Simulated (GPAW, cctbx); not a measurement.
# ZrB: does the functional change the density? PBE, LDA, revPBE and r²SCAN

ZrB, cubic, space group Fm3̄m (No. 225), a = 4.900 Å. The same cell was run with PBE, LDA, revPBE and r²SCAN in GPAW, and the bars show how far three structure factors of the conventional cell lie from those by PBE. The geometry is the one relaxed with PBE. Core electrons are frozen as in free atoms, for r²SCAN as in those by PBE.

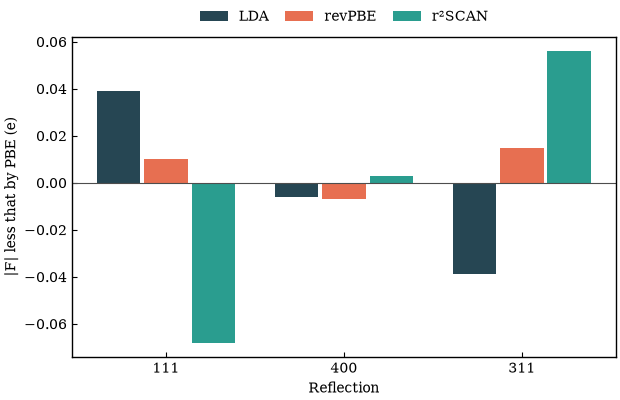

| functional | F(111) (e) | F(400) (e) | F(311) (e) |
| --- | --- | --- | --- |
| PBE | 116.801 | 100.546 | 95.654 |
| LDA | 116.840 | 100.540 | 95.615 |
| revPBE | 116.811 | 100.539 | 95.669 |
| r²SCAN | 116.733 | 100.549 | 95.710 |

The largest difference is −0.068 e, by r²SCAN on 111. For comparison, bonding itself changes |F| of 111 by −1.070 e with PBE, so the choice of functional is a small correction to it. Whether ZrB takes this structure at room conditions isn't tested here.

Unless a measurement is named, the values are calculated.

Wall times of the underlying runs (ZrB), on shared hosts:

| program | run | level | atoms | k-mesh | cutoff | hardware | runs | wall time |
| --- | --- | --- | --- | --- | --- | --- | --- | --- |
| GPAW | SCF and density | PBE | 2 | 8×8×8 | 550 eV | 4 MPI ranks of Arm Neoverse V1 | 1 | 6.1 s |
| cctbx | structure factors | – | – | – | – | 1 thread of Arm Neoverse V1 | 3 | 0.31 to 0.34 s each |
| GPAW | SCF and density | LDA | 2 | 8×8×8 | 550 eV | 4 MPI ranks of Arm Neoverse V1 | 1 | 6 s |
| GPAW | SCF and density | revPBE | 2 | 8×8×8 | 550 eV | 4 MPI ranks of Arm Neoverse V1 | 1 | 6.3 s |
| GPAW | SCF and density | r2SCAN | 2 | 8×8×8 | 550 eV | 4 MPI ranks of Arm Neoverse V1 | 1 | 9.9 s |

Each time is that of one step. Some steps read the files of earlier runs, which need not all be listed here.
